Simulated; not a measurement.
# Single-point calculation of Zr

Zr (P6₃/mmc, 2 atoms in the cell), computed with DFT, LDA, all-electron PAW with datasets made for the crystal, scalar-relativistic, no spin polarisation.

It belongs to a series of runs on one base structure; here: volume scaled by 0.7, crystal datasets. Figures and captions count atoms from 1; the log counts them from 0 in places.

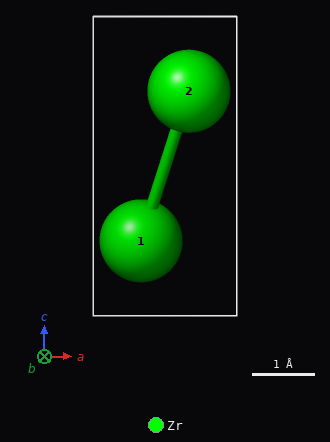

**Figure 1.** The input geometry (ball-and-stick view of the cell of the calculation, along the b axis; atoms are numbered from 1 in the order of the input). An atom can appear more than once, as a periodic image. Near neighbours in the periodic cell (some may lie outside the picture): Zr has 12 Zr at 2.69 to 2.88 Å.

Input
```yaml
crystal:
  lattice:
    - [2.6932068994, 0.0, 0.0]
    - [-1.3466034497, 2.3323855925, 0.0]
    - [0.0, 0.0, 4.8572293851]
  atoms:
    - { symbol: Zr, position: [0.3333333333, 0.6666666667, 0.25] }
    - { symbol: Zr, position: [0.6666666667, 0.3333333333, 0.75] }
kpoints:
  mp_grid: { grid: [14, 14, 8] }
scf:
  occupations: { method: fermi_dirac, width: 0.1 }
hamiltonian:
  xc: lda
  pseudopotentials: { kind: all_electron, datasets: crystal }
output:
  forces: true
  stress: true
  eigenvalues: true
```

Launched with:
```bash
dft run input.yaml --threads 1 --pin off --max-ram 2048MiB --backend cpu --events-out ev --progress --plain --runs-dir out
```

The program's output
```
hamiltonian.pseudopotentials.datasets: crystal makes datasets for this crystal and solves the spheres of its atoms anew in each pass: cutoff 260.0 eV, the density's 1040.0 eV; recipe fe5fb292acf2.33, for an error of 0.50 meV an atom under PBE, 1.0 meV for the cell; an energy difference from a run of another recipe may be off by several times the error for the cell, under r2SCAN by more, where some 0.1 meV an atom stays at smaller errors; Zr in spheres of 1.344 Å, 12 of its electrons in bands
band count auto-derived: 21 (N_el = 24.0; filled up to band 12; 16 by the electrons, moments and atoms)
Engine: dft, aarch64-unknown-linux-gnu
Pseudopotentials: kind: all_electron
Pseudopotential: Zr, paw, valence charge 12, recommended cutoff 260 eV (normal), crystal/all_electron/lda/scalar/gaussian/Zr, Koelling and Harmon's equation, gaussian nucleus
Functional definition: SPW92
  exchange = slater_x
  correlation = pw_c
Crystal: 2 atoms, lattice volume = 30.511 Å³
Basis set: ecut = 260 eV, 313 PW (Γ)
Bands: 21, of which v1, the nominal top of the filled ones, is band 12 counted from 1 (11 counted from 0)
Symmetry: 24 space group operations
Space group: P63/mmc (ITA 194), of the structure as read, at distance tolerance 3.1e-5 Å
k-points: 120 of 1568
Non-local potential: Zr, projectors of the file, l = 0: 2, l = 1: 2, l = 2: 2
PAW form: soft (Blöchl's): semilocal exchange-correlation on the pseudo side does not see the compensation charge
PAW one-centre angular grid: Zr, 590 points (default); XC on its mesh's 1885 points in the sphere
Initial density: superposition of atomic densities (neutral atoms: chi_scale 0, normalization atom)
Initial wavefunctions: pseudopotential atomic-orbital guess
Functional: x = slater, c = lda
iter 1 solved again at ethr=1.42e-3 eV; its pass at ethr=1.00e-1 eV (dr2=3.41e-1 eV) is discarded
SCF iter   1: F=—  HF=-195639.918362 eV  |F-HF|=—  |Δ(HF+E_count)|=         —  Δρ=3.54e-2  dr2=3.59e-1  ethr=1.42e-3  ⟨swp⟩=3.5  Hψ=13713  notcnv=0
preconditioner: auto → none  [metal: Δε(μ)=0.046 eV  Ē_g=22.555 eV  σ=0.100 eV  W_gap=0.11  n_scr=4 (ndim 8)  ℏωp=30.1 eV  f_vac=0.000  D(μ)=1.20/eV (n_scr^D=4)  sad-step TF]
SCF iter   2: F=—  HF=-195639.799059 eV  |F-HF|=—  |Δ(HF+E_count)|=   1.19e-1  Δρ=1.87e-2  dr2=1.00e-1  ethr=1.42e-3  ⟨swp⟩=2.0  Hψ=5040  notcnv=0
iter 3 solved again at ethr=1.14e-5 eV; its pass at ethr=4.17e-4 eV (dr2=2.74e-3 eV) is discarded
SCF iter   3: F=—  HF=-195639.788244 eV  |F-HF|=—  |Δ(HF+E_count)|=   1.08e-2  Δρ=3.64e-3  dr2=2.79e-3  ethr=1.14e-5  ⟨swp⟩=2.0  Hψ=12238  notcnv=0
SCF iter   4: F=—  HF=-195639.790561 eV  |F-HF|=—  |Δ(HF+E_count)|=   2.32e-3  Δρ=1.52e-3  dr2=6.20e-4  ethr=1.14e-5  ⟨swp⟩=3.0  Hψ=5125  notcnv=0
SCF iter   5: F=—  HF=-195639.791327 eV  |F-HF|=—  |Δ(HF+E_count)|=   7.67e-4  Δρ=2.16e-4  dr2=2.53e-6  ethr=2.58e-6  ⟨swp⟩=3.0  Hψ=6759  notcnv=0
SCF iter   6: F=—  HF=-195639.791329 eV  |F-HF|=—  |Δ(HF+E_count)|=   1.18e-6  Δρ=5.38e-5  dr2=4.44e-7  ethr=1.06e-8  ⟨swp⟩=3.0  Hψ=5158  notcnv=0
SCF iter   7: F=-195639.791329 eV  HF=-195639.791329 eV  |F-HF|=6.81e-9  |Δ(HF+E_count)|=   8.10e-8  Δρ=1.08e-5  dr2=1.88e-8  ethr=1.85e-9  ⟨swp⟩=2.5  Hψ=4122  notcnv=0
SCF 1 converged in 7 iterations: F = -195639.791329 eV  dr2 = 1.88e-8
  Residual-converged pass: ⟨swp⟩=3.0  Hψ=5350  notcnv=0  max |occ|·‖R‖ = 5.1e-6 eV (tolerance 5.3e-6 eV)  dr2=1.91e-8  dr2_onsite=1.79e-8  max |Δocc| = 5.3e-10
  greatest PAW one-centre occupation: 0.998 electrons in one spin orbital (limit 2), on the Zr atom at site 1 (counted from 0), in its partial waves of l = 0
SCF converged after 7 iterations
Free energy (F): -195639.791329 eV
Harris-Foulkes:  -195639.791329 eV  (|F-HF|=6.81e-9)
Internal energy: -195639.748752 eV  (E = F + TS)
E sigma→0 (E₀):  -195639.770040 eV
Entropy (-TS):   -0.042577 eV (-21.288 meV/atom)
Past the cutoff: the bands carry plane waves up to 1.75 times it, of which those up to 1.5 times it add -0.000271 eV an atom, each by itself; the spheres take 0.000234 eV an atom off the energy for waves past 1.75 times it
By the cutoff:   a pressure is off by up to 0.007 GPa (1.2 times the spheres' own share and the shells' term, over an atom's volume, and 0.004 GPa: a bound that held against runs at twice the plane waves)
Past the cutoffs: a stress includes 0.0015 GPa for waves and charges beyond them, in addition to the slope of what the spheres take
In the spheres:  the bands' charges fall short by 1.4e-6 e at most (sound up to 1e-3)
Fermi energy:    24.498558 eV
--- Per-component energies (eV) ---
  E_band       = 67.779378
  E_kinetic    = 440.553233
  E_local      = -516.245264  (includes V_loc(G=0)·N_el)
  E_nonlocal   = 106.306487
  E_hartree    = 340.728710
  E_xc         = -194.961678
  E_vxc        = -254.855690  (∫ρ·V_xc dr)
  E_paw        = -196715.309616  (= ΣΔE_a)
  E_vpaw       = -3699.665242  (= ΣTr[D̂ρ^β])
  E_ewald      = -2411.048396
  E_smearing   = -0.042577  (= −TS)
  E_closure    = 3310.227772  (closes the sum)
  Σ components = -195639.791329   (vs F -195639.791329, Δ=0.00e0)
  The terms above E_closure are by the made datasets' own strengths, without shells solved beside the bands.
--- Forces (eV/Å), atoms counted from 1 ---
  atom   1  Zr     0.00000000    -0.00000000     0.00000000
  atom   2  Zr     0.00000000     0.00000000     0.00000000
  max |Σ_I F_I| component: 0.00e0 eV/Å
--- Stress (GPa, compression-positive) ---
       62.473117       0.000000       0.000000
        0.000000      62.473117       0.000000
        0.000000       0.000000      62.592701
  P = ⅓ Tr σ = 62.5130 GPa (625.130 kbar)
--- Band table (eV; the first three rows and the last of 120) ---
  k-point 0: bands = ["-23.8549", "-23.3519", "-3.1902", "-0.4306", "-0.1364", "-0.1364", "0.1032", "0.1032", "18.9866", "20.7849", "24.0683", "25.6842", "25.6842", "26.4490", "26.4490", "27.3412", "28.9312", "28.9312", "31.6854"]
  k-point 1: bands = ["-23.8367", "-23.3722", "-3.0972", "-0.5519", "-0.1274", "-0.1274", "0.0939", "0.0939", "19.1859", "20.8291", "23.9972", "25.6641", "25.6641", "26.3737", "26.3737", "26.9749", "29.1064", "29.1064", "31.6911"]
  k-point 2: bands = ["-23.7847", "-23.4293", "-2.8283", "-0.8881", "-0.1018", "-0.1018", "0.0676", "0.0676", "19.7268", "20.9405", "23.8384", "25.6377", "25.6377", "26.0586", "26.1848", "26.1848", "29.5764", "29.5764", "31.6334"]
  k-point 119: bands = ["-22.8534", "-22.8534", "-2.7694", "-2.7694", "-2.1968", "-2.1968", "-0.8333", "-0.8333", "21.9329", "21.9329", "23.1355", "23.1355", "25.4127", "25.4127", "27.3369", "27.3369", "31.8395", "31.8395", "37.0888"]
```

Summary

| quantity | value |
| --- | --- |
| outcome | converged |
| space group (tolerance 0.01 Å) | P6₃/mmc (194) |
| electrons in bands (core shells apart) | 24 |
| free energy | −195639.7913 eV |
| Fermi energy | 24.499 eV |
| pressure | 62.51 GPa |
| largest force (length of the vector) | under 0.001 eV/Å |
| hardware | 1 thread of Arm Neoverse V1, 112 GiB of memory available, shared host |
| wall time | 14 s |
| peak memory | 0.46 GiB |

Notes

The cell is under a pressure of 63 GPa at this level, so it is not at its equilibrium volume.
